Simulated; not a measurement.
## Molecular dynamics, with input and output: SiH3BrCl (charge −1) (part 1 of 3)

The run: molecular dynamics of SiH3BrCl, charge −1. Method and program: RKS PBE0/def2-SVP.

It belongs to a series of runs on one base structure; here: dynamics from the start. Figures and captions count atoms from 1; the log counts them from 0 in places.

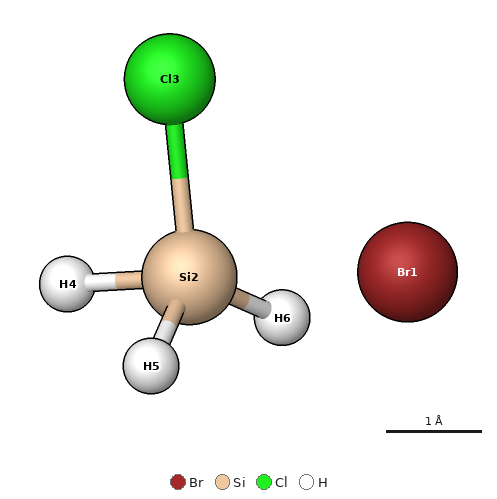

Figure 1. The starting structure (ball-and-stick view, seen at a tilt; atoms are numbered from 1 in the order of the input). Bond lengths as drawn: Cl–Si 2.12 Å and H–Si 1.49 to 1.54 Å.

Input file
```yaml
crystal:
  periodic: [false, false, false]
  atoms:
    - { symbol: Br, position_ang: [-0.050228, 0.100372, -2.451297] }
    - { symbol: Si, position_ang: [0.033733, -0.134739, 0.279267] }
    - { symbol: Cl, position_ang: [-0.434701, 1.933073, 0.407387] }
    - { symbol: H, position_ang: [0.090879, -0.310664, 1.808734] }
    - { symbol: H, position_ang: [1.444689, -0.506622, -0.036168] }
    - { symbol: H, position_ang: [-1.084372, -1.08132, -0.007823] }
total_charge: -1
basis:
  gaussian: { orbitals: def2-SVP }
hamiltonian:
  xc: pbe0
md:
  timestep: 0.25
  n_steps: 150
  ensemble: nve
  temperature: 300.0
  initial_velocities: maxwell_boltzmann
  seed: 419364
```

Launched with:
```bash
dft run input.yaml --threads 1 --pin off --max-ram 2048MiB --backend cpu --events-out ev --progress --plain --runs-dir out
```

Output
```
Engine: dft, x86_64-unknown-linux-gnu
Functional definition: PBE0
  parameter a = 0.25
  parameter kappa = 0.804
  parameter beta = 0.06672455060314922
  exchange = (1 - a)*pbe_x(kappa = kappa, mu = beta*pi^2/3) + a*exact_x
  correlation = pbe_c(beta = beta)
842 factors; integrals over basis functions are off by at most 4.0e-4 eV
mean field evaluation 1: about -90467.2653 eV, gradient 1.6e1 eV
mean field evaluation 2: about -90467.5363 eV, gradient 1.3e1 eV
mean field evaluation 4: about -90468.0450 eV, gradient 5.3e-1 eV
mean field evaluation 8: about -90468.0516 eV, gradient 2.6e-2 eV
mean field -90468.05156216 eV, -3324.6395734615 hartree, gradient 2.1e-5 eV, S^2 0.000000; 0 other end points of the search recorded, 0 dependent functions left out
the calculation of the forces begins
reference -90468.05158627 eV, -3324.6395743476 hartree; 35, 35 occupied and 48, 48 virtual orbitals, 842 factors
md step     0: t =     0.00 fs  T =   300.0 K  F+E_penalty+E_count = -90468.05156216 eV  E_kin = 0.155112 eV  conserved = -90467.89645016 eV  (24 SCF iters)
these checks for a lower state are left out or cut short: starts, cluster_reference, orbital_swaps, neighbouring_geometries, increment
842 factors; integrals over basis functions are off by at most 4.1e-4 eV
mean field evaluation 16: about -90468.0463 eV, gradient 2.5e-1 eV
mean field -90468.05102812 eV, -3324.6395538361 hartree, gradient 1.3e-5 eV, S^2 0.000000; 0 other end points of the search recorded, 0 dependent functions left out
the calculation of the forces begins
reference -90468.05105226 eV, -3324.6395547232 hartree; 35, 35 occupied and 48, 48 virtual orbitals, 842 factors
md step     1: t =     0.25 fs  T =   299.0 K  F+E_penalty+E_count = -90468.05102812 eV  E_kin = 0.154580 eV  conserved = -90467.89644849 eV  (22 SCF iters)
[... from here on the SCF iterations and repeated set-up lines of each step are left out, up to the last step ...]
md step     2: t =     0.50 fs  T =   296.0 K  F+E_penalty+E_count = -90468.04949635 eV  E_kin = 0.153051 eV  conserved = -90467.89644503 eV  (22 SCF iters)
md step     3: t =     0.75 fs  T =   291.2 K  F+E_penalty+E_count = -90468.04702040 eV  E_kin = 0.150581 eV  conserved = -90467.89643979 eV  (22 SCF iters)
md step     4: t =     1.00 fs  T =   284.8 K  F+E_penalty+E_count = -90468.04368326 eV  E_kin = 0.147250 eV  conserved = -90467.89643359 eV  (22 SCF iters)
md step     5: t =     1.25 fs  T =   276.9 K  F+E_penalty+E_count = -90468.03959124 eV  E_kin = 0.143165 eV  conserved = -90467.89642617 eV  (22 SCF iters)
md step     6: t =     1.50 fs  T =   267.8 K  F+E_penalty+E_count = -90468.03487035 eV  E_kin = 0.138453 eV  conserved = -90467.89641738 eV  (22 SCF iters)
md step     7: t =     1.75 fs  T =   257.7 K  F+E_penalty+E_count = -90468.02966178 eV  E_kin = 0.133254 eV  conserved = -90467.89640798 eV  (22 SCF iters)
md step     8: t =     2.00 fs  T =   247.0 K  F+E_penalty+E_count = -90468.02411518 eV  E_kin = 0.127717 eV  conserved = -90467.89639824 eV  (22 SCF iters)
md step     9: t =     2.25 fs  T =   235.9 K  F+E_penalty+E_count = -90468.01838419 eV  E_kin = 0.121995 eV  conserved = -90467.89638873 eV  (22 SCF iters)
md step    10: t =     2.50 fs  T =   224.8 K  F+E_penalty+E_count = -90468.01262061 eV  E_kin = 0.116241 eV  conserved = -90467.89637963 eV  (22 SCF iters)
md step    11: t =     2.75 fs  T =   213.9 K  F+E_penalty+E_count = -90468.00697029 eV  E_kin = 0.110599 eV  conserved = -90467.89637118 eV  (22 SCF iters)
md step    12: t =     3.00 fs  T =   203.5 K  F+E_penalty+E_count = -90468.00156866 eV  E_kin = 0.105205 eV  conserved = -90467.89636363 eV  (22 SCF iters)
md step    13: t =     3.25 fs  T =   193.8 K  F+E_penalty+E_count = -90467.99653708 eV  E_kin = 0.100180 eV  conserved = -90467.89635715 eV  (21 SCF iters)
md step    14: t =     3.50 fs  T =   185.0 K  F+E_penalty+E_count = -90467.99197936 eV  E_kin = 0.095628 eV  conserved = -90467.89635166 eV  (22 SCF iters)
md step    15: t =     3.75 fs  T =   177.2 K  F+E_penalty+E_count = -90467.98798022 eV  E_kin = 0.091632 eV  conserved = -90467.89634785 eV  (19 SCF iters)
md step    16: t =     4.00 fs  T =   170.7 K  F+E_penalty+E_count = -90467.98460173 eV  E_kin = 0.088256 eV  conserved = -90467.89634547 eV  (19 SCF iters)
md step    17: t =     4.25 fs  T =   165.4 K  F+E_penalty+E_count = -90467.98188315 eV  E_kin = 0.085539 eV  conserved = -90467.89634456 eV  (19 SCF iters)
md step    18: t =     4.50 fs  T =   161.5 K  F+E_penalty+E_count = -90467.97983999 eV  E_kin = 0.083495 eV  conserved = -90467.89634530 eV  (19 SCF iters)
md step    19: t =     4.75 fs  T =   158.8 K  F+E_penalty+E_count = -90467.97846332 eV  E_kin = 0.082116 eV  conserved = -90467.89634733 eV  (19 SCF iters)
md step    20: t =     5.00 fs  T =   157.4 K  F+E_penalty+E_count = -90467.97772127 eV  E_kin = 0.081371 eV  conserved = -90467.89635076 eV  (19 SCF iters)
md step    21: t =     5.25 fs  T =   157.1 K  F+E_penalty+E_count = -90467.97755976 eV  E_kin = 0.081204 eV  conserved = -90467.89635572 eV  (19 SCF iters)
md step    22: t =     5.50 fs  T =   157.7 K  F+E_penalty+E_count = -90467.97790343 eV  E_kin = 0.081542 eV  conserved = -90467.89636158 eV  (25 SCF iters)
md step    23: t =     5.75 fs  T =   159.2 K  F+E_penalty+E_count = -90467.97865959 eV  E_kin = 0.082291 eV  conserved = -90467.89636846 eV  (22 SCF iters)
md step    24: t =     6.00 fs  T =   161.2 K  F+E_penalty+E_count = -90467.97971986 eV  E_kin = 0.083344 eV  conserved = -90467.89637595 eV  (22 SCF iters)
md step    25: t =     6.25 fs  T =   163.6 K  F+E_penalty+E_count = -90467.98096439 eV  E_kin = 0.084580 eV  conserved = -90467.89638395 eV  (22 SCF iters)
md step    26: t =     6.50 fs  T =   166.1 K  F+E_penalty+E_count = -90467.98226559 eV  E_kin = 0.085873 eV  conserved = -90467.89639218 eV  (22 SCF iters)
md step    27: t =     6.75 fs  T =   168.4 K  F+E_penalty+E_count = -90467.98349266 eV  E_kin = 0.087092 eV  conserved = -90467.89640032 eV  (22 SCF iters)
md step    28: t =     7.00 fs  T =   170.4 K  F+E_penalty+E_count = -90467.98451579 eV  E_kin = 0.088108 eV  conserved = -90467.89640748 eV  (22 SCF iters)
md step    29: t =     7.25 fs  T =   171.7 K  F+E_penalty+E_count = -90467.98521364 eV  E_kin = 0.088799 eV  conserved = -90467.89641447 eV  (22 SCF iters)
md step    30: t =     7.50 fs  T =   172.2 K  F+E_penalty+E_count = -90467.98547511 eV  E_kin = 0.089055 eV  conserved = -90467.89642049 eV  (22 SCF iters)
md step    31: t =     7.75 fs  T =   171.7 K  F+E_penalty+E_count = -90467.98520641 eV  E_kin = 0.088781 eV  conserved = -90467.89642517 eV  (22 SCF iters)
md step    32: t =     8.00 fs  T =   170.0 K  F+E_penalty+E_count = -90467.98433486 eV  E_kin = 0.087907 eV  conserved = -90467.89642767 eV  (22 SCF iters)
md step    33: t =     8.25 fs  T =   167.1 K  F+E_penalty+E_count = -90467.98281542 eV  E_kin = 0.086386 eV  conserved = -90467.89642895 eV  (22 SCF iters)
md step    34: t =     8.50 fs  T =   162.9 K  F+E_penalty+E_count = -90467.98063050 eV  E_kin = 0.084202 eV  conserved = -90467.89642825 eV  (22 SCF iters)
md step    35: t =     8.75 fs  T =   157.4 K  F+E_penalty+E_count = -90467.97779496 eV  E_kin = 0.081369 eV  conserved = -90467.89642576 eV  (22 SCF iters)
md step    36: t =     9.00 fs  T =   150.7 K  F+E_penalty+E_count = -90467.97435546 eV  E_kin = 0.077934 eV  conserved = -90467.89642098 eV  (22 SCF iters)
md step    37: t =     9.25 fs  T =   143.1 K  F+E_penalty+E_count = -90467.97039173 eV  E_kin = 0.073977 eV  conserved = -90467.89641450 eV  (21 SCF iters)
md step    38: t =     9.50 fs  T =   134.6 K  F+E_penalty+E_count = -90467.96601262 eV  E_kin = 0.069607 eV  conserved = -90467.89640606 eV  (22 SCF iters)
md step    39: t =     9.75 fs  T =   125.6 K  F+E_penalty+E_count = -90467.96135418 eV  E_kin = 0.064958 eV  conserved = -90467.89639650 eV  (22 SCF iters)
md step    40: t =    10.00 fs  T =   116.4 K  F+E_penalty+E_count = -90467.95657247 eV  E_kin = 0.060187 eV  conserved = -90467.89638590 eV  (22 SCF iters)
md step    41: t =    10.25 fs  T =   107.3 K  F+E_penalty+E_count = -90467.95183793 eV  E_kin = 0.055463 eV  conserved = -90467.89637482 eV  (22 SCF iters)
md step    42: t =    10.50 fs  T =    98.6 K  F+E_penalty+E_count = -90467.94732703 eV  E_kin = 0.050963 eV  conserved = -90467.89636400 eV  (19 SCF iters)
md step    43: t =    10.75 fs  T =    90.6 K  F+E_penalty+E_count = -90467.94321316 eV  E_kin = 0.046859 eV  conserved = -90467.89635393 eV  (19 SCF iters)
md step    44: t =    11.00 fs  T =    83.8 K  F+E_penalty+E_count = -90467.93965787 eV  E_kin = 0.043313 eV  conserved = -90467.89634512 eV  (19 SCF iters)
md step    45: t =    11.25 fs  T =    78.3 K  F+E_penalty+E_count = -90467.93680204 eV  E_kin = 0.040464 eV  conserved = -90467.89633811 eV  (19 SCF iters)
md step    46: t =    11.50 fs  T =    74.3 K  F+E_penalty+E_count = -90467.93475748 eV  E_kin = 0.038425 eV  conserved = -90467.89633286 eV  (25 SCF iters)
md step    47: t =    11.75 fs  T =    72.1 K  F+E_penalty+E_count = -90467.93360222 eV  E_kin = 0.037272 eV  conserved = -90467.89633053 eV  (19 SCF iters)
md step    48: t =    12.00 fs  T =    71.6 K  F+E_penalty+E_count = -90467.93337326 eV  E_kin = 0.037042 eV  conserved = -90467.89633086 eV  (19 SCF iters)
md step    49: t =    12.25 fs  T =    73.0 K  F+E_penalty+E_count = -90467.93406583 eV  E_kin = 0.037732 eV  conserved = -90467.89633385 eV  (19 SCF iters)
md step    50: t =    12.50 fs  T =    76.0 K  F+E_penalty+E_count = -90467.93563294 eV  E_kin = 0.039294 eV  conserved = -90467.89633934 eV  (19 SCF iters)
md step    51: t =    12.75 fs  T =    80.5 K  F+E_penalty+E_count = -90467.93798747 eV  E_kin = 0.041641 eV  conserved = -90467.89634684 eV  (19 SCF iters)
md step    52: t =    13.00 fs  T =    86.4 K  F+E_penalty+E_count = -90467.94100761 eV  E_kin = 0.044651 eV  conserved = -90467.89635637 eV  (19 SCF iters)
md step    53: t =    13.25 fs  T =    93.2 K  F+E_penalty+E_count = -90467.94454198 eV  E_kin = 0.048175 eV  conserved = -90467.89636722 eV  (19 SCF iters)
md step    54: t =    13.50 fs  T =   100.6 K  F+E_penalty+E_count = -90467.94841839 eV  E_kin = 0.052040 eV  conserved = -90467.89637883 eV  (19 SCF iters)
md step    55: t =    13.75 fs  T =   108.4 K  F+E_penalty+E_count = -90467.95245255 eV  E_kin = 0.056062 eV  conserved = -90467.89639069 eV  (19 SCF iters)
md step    56: t =    14.00 fs  T =   116.2 K  F+E_penalty+E_count = -90467.95645736 eV  E_kin = 0.060055 eV  conserved = -90467.89640260 eV  (19 SCF iters)
md step    57: t =    14.25 fs  T =   123.5 K  F+E_penalty+E_count = -90467.96025031 eV  E_kin = 0.063837 eV  conserved = -90467.89641308 eV  (19 SCF iters)
md step    58: t =    14.50 fs  T =   130.1 K  F+E_penalty+E_count = -90467.96366450 eV  E_kin = 0.067242 eV  conserved = -90467.89642215 eV  (21 SCF iters)
md step    59: t =    14.75 fs  T =   135.6 K  F+E_penalty+E_count = -90467.96655377 eV  E_kin = 0.070124 eV  conserved = -90467.89642945 eV  (20 SCF iters)
md step    60: t =    15.00 fs  T =   140.0 K  F+E_penalty+E_count = -90467.96879888 eV  E_kin = 0.072364 eV  conserved = -90467.89643477 eV  (21 SCF iters)
md step    61: t =    15.25 fs  T =   142.9 K  F+E_penalty+E_count = -90467.97031168 eV  E_kin = 0.073874 eV  conserved = -90467.89643798 eV  (21 SCF iters)
md step    62: t =    15.50 fs  T =   144.3 K  F+E_penalty+E_count = -90467.97103750 eV  E_kin = 0.074598 eV  conserved = -90467.89643903 eV  (21 SCF iters)
md step    63: t =    15.75 fs  T =   144.1 K  F+E_penalty+E_count = -90467.97095599 eV  E_kin = 0.074518 eV  conserved = -90467.89643797 eV  (20 SCF iters)
md step    64: t =    16.00 fs  T =   142.4 K  F+E_penalty+E_count = -90467.97008032 eV  E_kin = 0.073645 eV  conserved = -90467.89643494 eV  (21 SCF iters)
md step    65: t =    16.25 fs  T =   139.3 K  F+E_penalty+E_count = -90467.96845571 eV  E_kin = 0.072025 eV  conserved = -90467.89643074 eV  (20 SCF iters)
md step    66: t =    16.50 fs  T =   134.9 K  F+E_penalty+E_count = -90467.96615450 eV  E_kin = 0.069729 eV  conserved = -90467.89642501 eV  (21 SCF iters)
md step    67: t =    16.75 fs  T =   129.3 K  F+E_penalty+E_count = -90467.96327336 eV  E_kin = 0.066856 eV  conserved = -90467.89641759 eV  (19 SCF iters)
md step    68: t =    17.00 fs  T =   122.9 K  F+E_penalty+E_count = -90467.95992930 eV  E_kin = 0.063520 eV  conserved = -90467.89640909 eV  (19 SCF iters)
md step    69: t =    17.25 fs  T =   115.8 K  F+E_penalty+E_count = -90467.95625393 eV  E_kin = 0.059854 eV  conserved = -90467.89640028 eV  (19 SCF iters)
md step    70: t =    17.50 fs  T =   108.3 K  F+E_penalty+E_count = -90467.95238727 eV  E_kin = 0.055996 eV  conserved = -90467.89639124 eV  (19 SCF iters)
md step    71: t =    17.75 fs  T =   100.7 K  F+E_penalty+E_count = -90467.94847355 eV  E_kin = 0.052091 eV  conserved = -90467.89638228 eV  (19 SCF iters)
md step    72: t =    18.00 fs  T =    93.4 K  F+E_penalty+E_count = -90467.94465589 eV  E_kin = 0.048282 eV  conserved = -90467.89637370 eV  (25 SCF iters)
md step    73: t =    18.25 fs  T =    86.5 K  F+E_penalty+E_count = -90467.94107159 eV  E_kin = 0.044706 eV  conserved = -90467.89636576 eV  (19 SCF iters)
md step    74: t =    18.50 fs  T =    80.2 K  F+E_penalty+E_count = -90467.93784781 eV  E_kin = 0.041489 eV  conserved = -90467.89635874 eV  (19 SCF iters)
md step    75: t =    18.75 fs  T =    74.9 K  F+E_penalty+E_count = -90467.93509772 eV  E_kin = 0.038745 eV  conserved = -90467.89635282 eV  (19 SCF iters)
md step    76: t =    19.00 fs  T =    70.7 K  F+E_penalty+E_count = -90467.93291714 eV  E_kin = 0.036569 eV  conserved = -90467.89634809 eV  (19 SCF iters)
md step    77: t =    19.25 fs  T =    67.8 K  F+E_penalty+E_count = -90467.93138218 eV  E_kin = 0.035037 eV  conserved = -90467.89634472 eV  (19 SCF iters)
md step    78: t =    19.50 fs  T =    66.2 K  F+E_penalty+E_count = -90467.93054690 eV  E_kin = 0.034204 eV  conserved = -90467.89634282 eV  (19 SCF iters)
md step    79: t =    19.75 fs  T =    66.0 K  F+E_penalty+E_count = -90467.93044199 eV  E_kin = 0.034100 eV  conserved = -90467.89634242 eV  (19 SCF iters)
md step    80: t =    20.00 fs  T =    67.2 K  F+E_penalty+E_count = -90467.93107401 eV  E_kin = 0.034731 eV  conserved = -90467.89634349 eV  (19 SCF iters)
md step    81: t =    20.25 fs  T =    69.8 K  F+E_penalty+E_count = -90467.93242538 eV  E_kin = 0.036079 eV  conserved = -90467.89634609 eV  (19 SCF iters)
md step    82: t =    20.50 fs  T =    73.7 K  F+E_penalty+E_count = -90467.93445482 eV  E_kin = 0.038105 eV  conserved = -90467.89635009 eV  (19 SCF iters)
md step    83: t =    20.75 fs  T =    78.8 K  F+E_penalty+E_count = -90467.93709868 eV  E_kin = 0.040743 eV  conserved = -90467.89635539 eV  (19 SCF iters)
md step    84: t =    21.00 fs  T =    84.9 K  F+E_penalty+E_count = -90467.94027289 eV  E_kin = 0.043911 eV  conserved = -90467.89636184 eV  (19 SCF iters)
md step    85: t =    21.25 fs  T =    91.9 K  F+E_penalty+E_count = -90467.94387546 eV  E_kin = 0.047506 eV  conserved = -90467.89636921 eV  (19 SCF iters)
md step    86: t =    21.50 fs  T =    99.4 K  F+E_penalty+E_count = -90467.94778983 eV  E_kin = 0.051413 eV  conserved = -90467.89637729 eV  (19 SCF iters)
md step    87: t =    21.75 fs  T =   107.3 K  F+E_penalty+E_count = -90467.95188856 eV  E_kin = 0.055503 eV  conserved = -90467.89638581 eV  (19 SCF iters)
md step    88: t =    22.00 fs  T =   115.4 K  F+E_penalty+E_count = -90467.95603780 eV  E_kin = 0.059643 eV  conserved = -90467.89639447 eV  (19 SCF iters)
md step    89: t =    22.25 fs  T =   123.2 K  F+E_penalty+E_count = -90467.96010143 eV  E_kin = 0.063699 eV  conserved = -90467.89640239 eV  (19 SCF iters)
```

Timing: the PBE0/def2-SVP dynamics run behind this (6 atoms in its input) took 17 min of wall time on one thread of Intel Xeon at 2.5 GHz (Skylake/Cascade Lake), with a peak memory of 0.18 GiB. The host was shared with other jobs. The program was a development build.
